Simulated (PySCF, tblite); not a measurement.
# C₃H₃NO: protonation, NMR shifts, electronic excitations, part 2 of 4

tblite 0.8.0 and PySCF 2.14.0. Atoms count from 0.

### 10 Harmonic vibrations (C3H4NO+, c1c[nH+]oc1): PBE0-D3(BJ)/def2-SVP

What the job is given:

```
{"job": {"xc": "PBE0", "basis": "def2-SVP", "d3": "d3bj", "grid": 2, "kind": "hessian"}, "charge": 1, "multiplicity": 1}
C      0.000335     0.751606    -0.327227
C      1.069914     0.001206     0.182328
N      0.564606    -1.102528     0.698359
O     -0.759888    -1.135062     0.565721
C     -1.106721    -0.012742    -0.055467
H      0.043387     1.718921    -0.823518
H      2.143610     0.196716     0.200979
H     -2.174831     0.109105    -0.238610
H      0.980480    -1.910937     1.163329
```

Log:

```text
coarse grid: 7888 points
cycle   1  E = -245.8354535197  dE =  1.356e+00  |g| = 4.653e-01  |ddm| = 3.291e+00
cycle   2  E = -245.7853287128  dE =  5.012e-02  |g| = 6.886e-01  |ddm| = 9.134e-01
cycle   3  E = -245.8836457629  dE = -9.832e-02  |g| = 8.195e-02  |ddm| = 5.277e-01
cycle   4  E = -245.8845992719  dE = -9.535e-04  |g| = 4.842e-02  |ddm| = 1.080e-01
cycle   5  E = -245.8851826166  dE = -5.833e-04  |g| = 8.512e-03  |ddm| = 4.887e-02
cycle   6  E = -245.8851978000  dE = -1.518e-05  |g| = 3.758e-03  |ddm| = 1.045e-02
cycle   7  E = -245.8852006867  dE = -2.887e-06  |g| = 1.527e-03  |ddm| = 3.762e-03
final grid: 77312 points
cycle   8  E = -245.9214279506  dE = -1.353e-05  |g| = 7.870e-03  |ddm| = 1.767e-02
cycle   9  E = -245.9214103416  dE =  1.761e-05  |g| = 1.260e-02  |ddm| = 1.320e-02
cycle  10  E = -245.9214400746  dE = -2.973e-05  |g| = 1.513e-03  |ddm| = 8.599e-03
cycle  11  E = -245.9214406088  dE = -5.342e-07  |g| = 2.506e-04  |ddm| = 1.459e-03
cycle  12  E = -245.9214406226  dE = -1.377e-08  |g| = 1.077e-04  |ddm| = 3.031e-04
cycle  13  E = -245.9214406251  dE = -2.573e-09  |g| = 2.551e-05  |ddm| = 9.394e-05
cycle  14  E = -245.9214406252  dE = -1.048e-10  |g| = 1.725e-05  |ddm| = 3.554e-05
cycle  15  E = -245.9214406253  dE = -6.588e-11  |g| = 1.389e-06  |ddm| = 1.376e-05
converged SCF energy = -245.9214406253

mode    cm-1
  1     574.9
  2     608.2
  3     644.7
  4     821.4
  5     921.1
  6     940.5
  7     944.3
  8     969.3
  9    1046.8
 10    1077.8
 11    1143.8
 12    1199.4
 13    1305.3
 14    1326.7
 15    1500.6
 16    1545.0
 17    1620.7
 18    3278.9
 19    3293.8
 20    3311.9
 21    3603.1
ZPE 189.479  H(298)-E 201.629  G(298)-E 120.406 kJ/mol  S 272.42 J/(mol K)
```

Run time: 90 s. Hardware: 1 thread of Arm Neoverse V2, shared host; peak memory 1.4 GiB.

Zero-point energy 189.48 kJ/mol (xTB gave 177.96).

### 11 Single point (C₃H₄NO+, c1c[nH+]oc1): wB97X-D3(BJ)/def2-TZVP

Geometry: PBE0-D3(BJ)/def2-SVP.

The job, as its differences from that of step 10:

```diff
@@ -1,2 +1,2 @@
-{"job": {"xc": "PBE0", "basis": "def2-SVP", "d3": "d3bj", "grid": 2, "kind": "hessian"}, "charge": 1, "multiplicity": 1}
+{"job": {"kind": "sp", "xc": "wB97X", "basis": "def2-TZVP", "d3": "d3bj", "grid": 2}, "charge": 1, "multiplicity": 1}
 C      0.000335     0.751606    -0.327227
```

Log:

```text
coarse grid: 7888 points
cycle   1  E = -246.4818422210  dE =  1.646e+00  |g| = 5.632e-01  |ddm| = 2.376e+00
cycle   2  E = -246.5096438884  dE = -2.780e-02  |g| = 5.296e-01  |ddm| = 6.569e-01
cycle   3  E = -246.5572510002  dE = -4.761e-02  |g| = 8.154e-02  |ddm| = 2.429e-01
cycle   4  E = -246.5583183379  dE = -1.067e-03  |g| = 3.438e-02  |ddm| = 7.407e-02
cycle   5  E = -246.5585468242  dE = -2.285e-04  |g| = 8.249e-03  |ddm| = 3.046e-02
cycle   6  E = -246.5585610185  dE = -1.419e-05  |g| = 3.577e-03  |ddm| = 9.431e-03
cycle   7  E = -246.5585641068  dE = -3.088e-06  |g| = 9.984e-04  |ddm| = 3.222e-03
final grid: 77312 points
cycle   8  E = -246.5471798076  dE = -3.456e-05  |g| = 4.510e-03  |ddm| = 2.991e-02
cycle   9  E = -246.5471789920  dE =  8.156e-07  |g| = 5.328e-03  |ddm| = 4.282e-03
cycle  10  E = -246.5471834791  dE = -4.487e-06  |g| = 3.743e-04  |ddm| = 2.159e-03
cycle  11  E = -246.5471835338  dE = -5.473e-08  |g| = 2.301e-04  |ddm| = 4.397e-04
cycle  12  E = -246.5471835514  dE = -1.752e-08  |g| = 8.377e-05  |ddm| = 1.889e-04
cycle  13  E = -246.5471835549  dE = -3.593e-09  |g| = 3.289e-05  |ddm| = 1.086e-04
converged SCF energy = -246.5471835549
```

Wall time 7.5 s (1 thread of Arm Neoverse V2, shared host); peak memory 0.63 GiB.

### 12 Optimising the geometry with GFN2-xTB

This step treats C₃H₄NO+, `c1cn[oH+]c1`.

What the job is given:

```
{"job": {"kind": "relax", "xc": "GFN2-xTB", "basis": "xTB"}, "charge": 1, "multiplicity": 1}
C      0.018600     0.746300    -0.243700
C      1.074300    -0.105100     0.052300
N      0.686900    -1.310000     0.429500
O     -0.691500    -1.242200     0.334800
C     -1.085100    -0.049300    -0.024900
H      0.017800     1.788200    -0.567500
H      2.155700     0.097400     0.045100
H     -2.144200     0.114000    -0.122500
H     -1.216100    -2.052300     0.620300
```

Log:

```text
step      E/eV     max force
  0    -404.53884    2.852
  1    -404.71230    1.036
  2    -404.73360    0.418
  3    -404.74209    0.316
  4    -404.74692    0.207
  5    -404.74936    0.172
  6    -404.75099    0.126
  7    -404.75196    0.127
  8    -404.75281    0.090
  9    -404.75363    0.087
 10    -404.75417    0.052
 11    -404.75442    0.052
 12    -404.75457    0.048
 13    -404.75474    0.047
 14    -404.75508    0.071
 15    -404.75612    0.145
 16    -404.75339    0.677
 17    -404.75875    0.211
 18    -404.76119    0.230
 19    -404.70994    1.683
 20    -404.76288    0.229
 21    -404.76863    0.463
 22    -404.77291    0.301
 23    -404.77387    0.104
 24    -404.77480    0.093
 25    -404.77549    0.114
 26    -404.77622    0.061
 27    -404.77642    0.045
 28    -404.77653    0.041
 29    -404.77663    0.042
 30    -404.77670    0.027
 31    -404.77674    0.019
 32    -404.77678    0.026
 33    -404.77682    0.023
 34    -404.77684    0.016
 35    -404.77686    0.014
 36    -404.77688    0.017
 37    -404.77689    0.014
 38    -404.77689    0.006
```

The steps of the relaxation: (not every step is listed) (the energy doesn't fall at every step)

```
step  energy from step 0 (eV)  largest force (eV/Å)
   0                   0.0000                2.8519
   1                  -0.1735                1.0361
   2                  -0.1948                0.4180
   3                  -0.2033                0.3161
   4                  -0.2081                0.2072
   5                  -0.2105                0.1725
   6                  -0.2122                0.1265
   7                  -0.2131                0.1268
   8                  -0.2140                0.0901
  10                  -0.2153                0.0522
  12                  -0.2157                0.0482
  14                  -0.2162                0.0706
  16                  -0.2146                0.6773
  18                  -0.2224                0.2305
  20                  -0.2240                0.2286
  22                  -0.2341                0.3012
  24                  -0.2360                0.0933
  26                  -0.2374                0.0613
  28                  -0.2377                0.0412
  30                  -0.2379                0.0274
  32                  -0.2379                0.0256
  33                  -0.2380                0.0234
  34                  -0.2380                0.0162
  35                  -0.2380                0.0139
  36                  -0.2380                0.0173
  37                  -0.2380                0.0139
  38                  -0.2380                0.0058
```

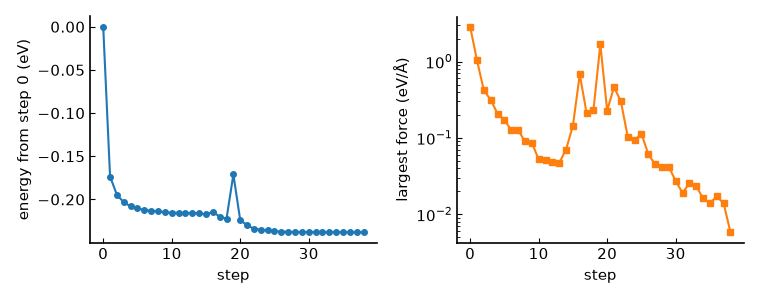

Energy and force, step by step.

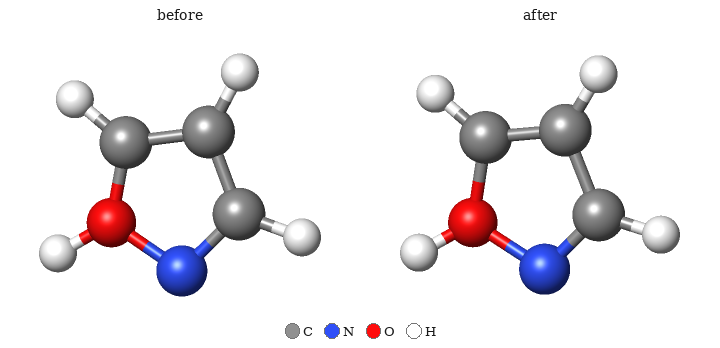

The geometry before (left) and after (right).

Close pairs (by a distance rule), those that changed most:

```
 bond  before (Å)  after (Å)  change (Å)
O3–C4       1.307      1.402      +0.095
C0–C1       1.388      1.443      +0.055
C1–N2       1.321      1.279      -0.042
C0–C4       1.378      1.343      -0.035
C1–H6       1.100      1.075      -0.025
N2–O3       1.383      1.407      +0.023
O3–H8       1.006      0.985      -0.021
C0–H5       1.091      1.072      -0.019
```

The final coordinates are the input of the step that follows.

### 13 Vibrational analysis with GFN2-xTB

What the job is given:

```
{"job": {"kind": "ir", "xc": "GFN2-xTB", "basis": "xTB"}, "charge": 1, "multiplicity": 1}
C     -0.023218     0.735021    -0.215162
C      1.090644    -0.138536     0.067342
N      0.712502    -1.326898     0.351696
O     -0.686485    -1.329174     0.204227
C     -1.120674    -0.025711    -0.075357
H      0.039397     1.771537    -0.482171
H      2.136045     0.111545     0.056515
H     -2.175519     0.140629    -0.190520
H     -1.156311    -1.951465     0.806889
```

Log:

```text
mode    cm-1     km/mol
  1     418.9    287.84
  2     528.7     24.35
  3     589.4      8.05
  4     769.7     34.73
  5     782.4     39.22
  6     810.2     10.71
  7     841.3     42.97
  8     852.4     27.11
  9     891.0     27.51
 10     903.2     28.09
 11    1008.8      1.19
 12    1046.7     21.74
 13    1076.5     20.52
 14    1112.5     20.22
 15    1253.6     10.04
 16    1485.4     38.66
 17    1604.5     11.25
 18    3144.1     52.76
 19    3148.2     49.03
 20    3166.9    265.54
 21    3179.7     14.88
ZPE 171.150  H(298)-E 184.448  G(298)-E 101.509 kJ/mol  S 278.18 J/(mol K)
```

Which atoms move in the most intense modes:

```
cm⁻¹  km/mol                               atoms
 419   287.8                             H8 83 %
 770    34.7                    H7 56 %, C4 21 %
 782    39.2           O3 27 %, N2 27 %, H7 18 %
 841    43.0  N2 26 %, C0 22 %, C1 20 %, H8 10 %
1485    38.7  C0 30 %, C4 30 %, N2 19 %, C1 17 %
3144    52.8                             H7 81 %
3148    49.0                             H6 87 %
3167   265.5                    H8 82 %, H5 11 %
```

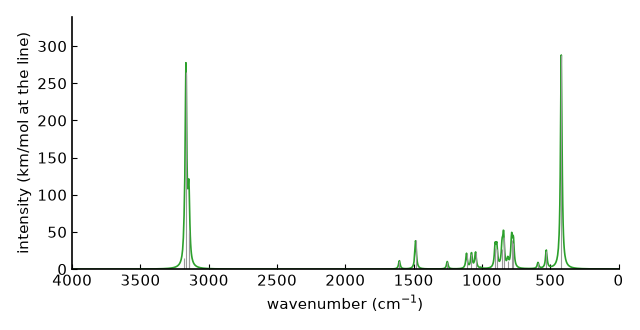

The infrared spectrum from these modes, unscaled. Lines are broadened to a width of 14 cm⁻¹ (Lorentzian).

### 14 Optimising the geometry at PBE0-D3(BJ)/def2-SVP

This step treats C3H4NO+, `c1cn[oH+]c1`.

The job, as its differences from that of step 13:

```diff
@@ -1,2 +1,2 @@
-{"job": {"kind": "ir", "xc": "GFN2-xTB", "basis": "xTB"}, "charge": 1, "multiplicity": 1}
+{"job": {"xc": "PBE0", "basis": "def2-SVP", "d3": "d3bj", "grid": 1, "kind": "geom"}, "charge": 1, "multiplicity": 1}
 C     -0.023218     0.735021    -0.215162
```

Log:

```text
step   0  E = -245.84143618  max force = 0.030404
step   1  E = -245.83612791  max force = 0.021938
step   2  E = -245.84302762  max force = 0.007658
step   3  E = -245.84493296  max force = 0.007800
step   4  E = -245.84514822  max force = 0.001161
step   5  E = -245.84516569  max force = 0.000666
step   6  E = -245.84517711  max force = 0.000454
step   7  E = -245.84518525  max force = 0.000310
optimisation converged
```

It took 20 s on 1 thread of Arm Neoverse V2, shared host.

Along the way: (the energy doesn't fall at every step)

```
step  energy from step 0 (eV)  largest force component (eV/Å)
   0                   0.0000                          1.5634
   1                   0.1444                          1.1281
   2                  -0.0433                          0.3938
   3                  -0.0952                          0.4011
   4                  -0.1010                          0.0597
   5                  -0.1015                          0.0342
   6                  -0.1018                          0.0233
   7                  -0.1020                          0.0159
```

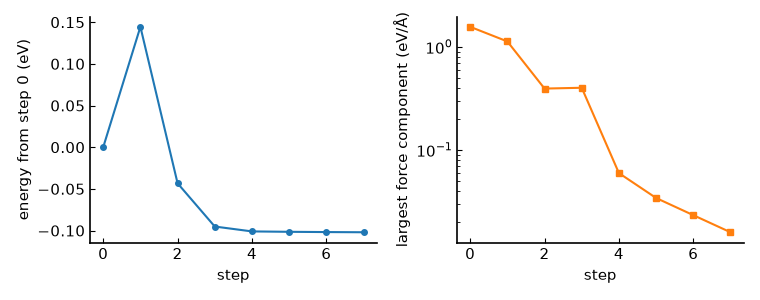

Energy and force, step by step.

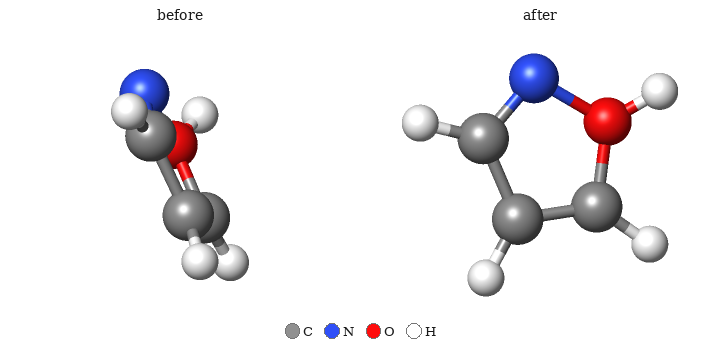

The geometry before (left) and after (right).

Close pairs (by a distance rule), those that changed most:

```
 bond  before (Å)  after (Å)  change (Å)
N2–O3       1.407      1.447      +0.041
C1–H6       1.075      1.094      +0.019
C0–H5       1.072      1.089      +0.017
C4–H7       1.074      1.090      +0.016
C1–N2       1.279      1.289      +0.010
O3–C4       1.402      1.398      -0.004
C0–C4       1.343      1.340      -0.003
O3–H8       0.985      0.983      -0.003
```

The final coordinates are the input of the step that follows.

```
                         at the end point                value
  point group (found at 0.08 Å tolerance)                   C1
rotational constants (GHz, main isotopes)  9.398, 8.839, 4.562
```

### 15 Harmonic vibrations (C₃H₄NO+, c1cn[oH+]c1): PBE0-D3(BJ)/def2-SVP

What the job is given:

```
{"job": {"xc": "PBE0", "basis": "def2-SVP", "d3": "d3bj", "grid": 2, "kind": "hessian"}, "charge": 1, "multiplicity": 1}
C     -0.309078     0.115864    -0.872106
C      0.797036    -0.750089    -0.538541
N      0.850059    -1.107349     0.699166
O     -0.335361    -0.470146     1.231899
C     -0.988133     0.303809     0.267670
H     -0.543631     0.530872    -1.851417
H      1.579930    -1.126094    -1.203844
H     -1.877895     0.843796     0.592306
H     -0.360496    -0.346340     2.206592
```

Log:

```text
coarse grid: 7888 points
cycle   1  E = -245.7727514770  dE =  1.215e+00  |g| = 3.566e-01  |ddm| = 3.264e+00
cycle   2  E = -245.7426026364  dE =  3.015e-02  |g| = 5.089e-01  |ddm| = 8.726e-01
cycle   3  E = -245.8056594438  dE = -6.306e-02  |g| = 1.087e-01  |ddm| = 5.177e-01
cycle   4  E = -245.8081623232  dE = -2.503e-03  |g| = 2.931e-02  |ddm| = 1.003e-01
cycle   5  E = -245.8083350158  dE = -1.727e-04  |g| = 9.217e-03  |ddm| = 2.940e-02
cycle   6  E = -245.8083517067  dE = -1.669e-05  |g| = 2.559e-03  |ddm| = 8.286e-03
cycle   7  E = -245.8083530719  dE = -1.365e-06  |g| = 6.452e-04  |ddm| = 2.590e-03
final grid: 77312 points
cycle   8  E = -245.8451820529  dE = -1.410e-05  |g| = 8.143e-03  |ddm| = 1.722e-02
cycle   9  E = -245.8451655310  dE =  1.652e-05  |g| = 1.258e-02  |ddm| = 1.362e-02
cycle  10  E = -245.8451952546  dE = -2.972e-05  |g| = 1.503e-03  |ddm| = 8.414e-03
cycle  11  E = -245.8451957804  dE = -5.258e-07  |g| = 2.970e-04  |ddm| = 1.457e-03
cycle  12  E = -245.8451958015  dE = -2.109e-08  |g| = 1.066e-04  |ddm| = 3.628e-04
cycle  13  E = -245.8451958044  dE = -2.838e-09  |g| = 1.288e-05  |ddm| = 9.848e-05
cycle  14  E = -245.8451958044  dE = -2.842e-11  |g| = 7.266e-06  |ddm| = 1.744e-05
converged SCF energy = -245.8451958044

mode    cm-1
  1     258.4
  2     527.3
  3     612.2
  4     694.4
  5     767.4
  6     871.8
  7     889.7
  8     905.3
  9     965.1
 10     977.7
 11    1042.0
 12    1127.1
 13    1221.4
 14    1318.8
 15    1354.0
 16    1589.1
 17    1699.4
 18    3252.5
 19    3287.4
 20    3308.1
 21    3660.2
ZPE 181.410  H(298)-E 194.952  G(298)-E 111.288 kJ/mol  S 280.61 J/(mol K)
```

Run time: 89 s. Hardware: 1 thread of Arm Neoverse V2, shared host; peak memory 1.4 GiB.

Zero-point energy 181.41 kJ/mol (xTB gave 171.15).

### 16 Single point (C3H4NO+, c1cn[oH+]c1): wB97X-D3(BJ)/def2-TZVP

Geometry: PBE0-D3(BJ)/def2-SVP.

The job, as its differences from that of step 15:

```diff
@@ -1,2 +1,2 @@
-{"job": {"xc": "PBE0", "basis": "def2-SVP", "d3": "d3bj", "grid": 2, "kind": "hessian"}, "charge": 1, "multiplicity": 1}
+{"job": {"kind": "sp", "xc": "wB97X", "basis": "def2-TZVP", "d3": "d3bj", "grid": 2}, "charge": 1, "multiplicity": 1}
 C     -0.309078     0.115864    -0.872106
```

Log:

```text
coarse grid: 7888 points
cycle   1  E = -246.4279546697  dE =  1.446e+00  |g| = 4.503e-01  |ddm| = 2.360e+00
cycle   2  E = -246.4645300688  dE = -3.658e-02  |g| = 3.376e-01  |ddm| = 6.024e-01
cycle   3  E = -246.4860958857  dE = -2.157e-02  |g| = 9.851e-02  |ddm| = 2.100e-01
cycle   4  E = -246.4879181276  dE = -1.822e-03  |g| = 3.349e-02  |ddm| = 7.188e-02
cycle   5  E = -246.4881475375  dE = -2.294e-04  |g| = 8.158e-03  |ddm| = 3.081e-02
cycle   6  E = -246.4881665779  dE = -1.904e-05  |g| = 2.941e-03  |ddm| = 1.006e-02
cycle   7  E = -246.4881706082  dE = -4.030e-06  |g| = 1.287e-03  |ddm| = 4.213e-03
final grid: 77312 points
cycle   8  E = -246.4766818533  dE = -4.001e-05  |g| = 3.939e-03  |ddm| = 2.908e-02
cycle   9  E = -246.4766822005  dE = -3.472e-07  |g| = 3.929e-03  |ddm| = 3.563e-03
cycle  10  E = -246.4766845820  dE = -2.381e-06  |g| = 4.795e-04  |ddm| = 1.627e-03
cycle  11  E = -246.4766846379  dE = -5.593e-08  |g| = 2.371e-04  |ddm| = 4.810e-04
cycle  12  E = -246.4766846573  dE = -1.942e-08  |g| = 8.036e-05  |ddm| = 2.023e-04
cycle  13  E = -246.4766846607  dE = -3.399e-09  |g| = 2.621e-05  |ddm| = 1.182e-04
converged SCF energy = -246.4766846607
```

Run time: 7.6 s. Hardware: 1 thread of Arm Neoverse V2, shared host; peak memory 0.61 GiB.

### 17 Protonation: wB97X-D3(BJ)/def2-TZVP

This step combines the energies above: geometries from PBE0-D3(BJ)/def2-SVP, zero-point and thermal terms from PBE0-D3(BJ)/def2-SVP.

What the job is given:

```
{"job": {"kind": "pa", "geom": {"xc": "PBE0", "basis": "def2-SVP", "d3": "d3bj", "grid": 1}, "hess": 1, "level": {"xc": "wB97X", "basis": "def2-TZVP", "d3": "d3bj"}}, "charge": 0, "multiplicity": 1}
C      0.002322     0.752460    -0.238375
C      1.085044    -0.113746     0.075280
N      0.669459    -1.302355     0.426337
O     -0.689042    -1.256854     0.355428
C     -1.081867    -0.045504    -0.036251
H      0.028843     1.789954    -0.558672
H      2.155252     0.091566     0.056123
H     -2.155664     0.104939    -0.127542
```

Output (the driver's rows laid out field by field):

```text
protonation site by site, wB97X-D3(BJ)/def2-TZVP // PBE0-D3(BJ)/def2-SVP

row 1
  formula                 C3H4NO
  charge                  1
  multiplicity            1
  smiles                  c1c[nH+]oc1
  kept                    yes
  pieces                  1
  point_group             Cs
  atom                    2
  element                 N
  electronic              889.73
  enthalpy                860.58
  free_energy             828.86
  share_gas               1.0

row 2
  formula                 C3H4NO
  charge                  1
  multiplicity            1
  smiles                  c1cn[oH+]c1
  kept                    yes
  pieces                  1
  point_group             C1
  atom                    3
  element                 O
  electronic              704.63
  enthalpy                682.17
  free_energy             652.88
  share_gas               1.478e-31
```

It took 5.3 min on 1 thread of Arm Neoverse V2, shared host; peak memory 0.61 GiB.

Energy given off on adding a proton (kJ/mol, gas phase, 298 K for the thermal columns):

```
site      product  electronic  enthalpy  free energy
  N2  c1c[nH+]oc1       889.7     860.6        828.9
  O3  c1cn[oH+]c1       704.6     682.2        652.9
```

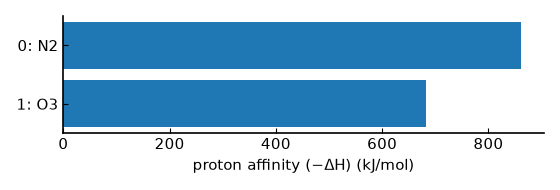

Energy given off on adding a proton, as enthalpies.

[end of part 2 of 4]
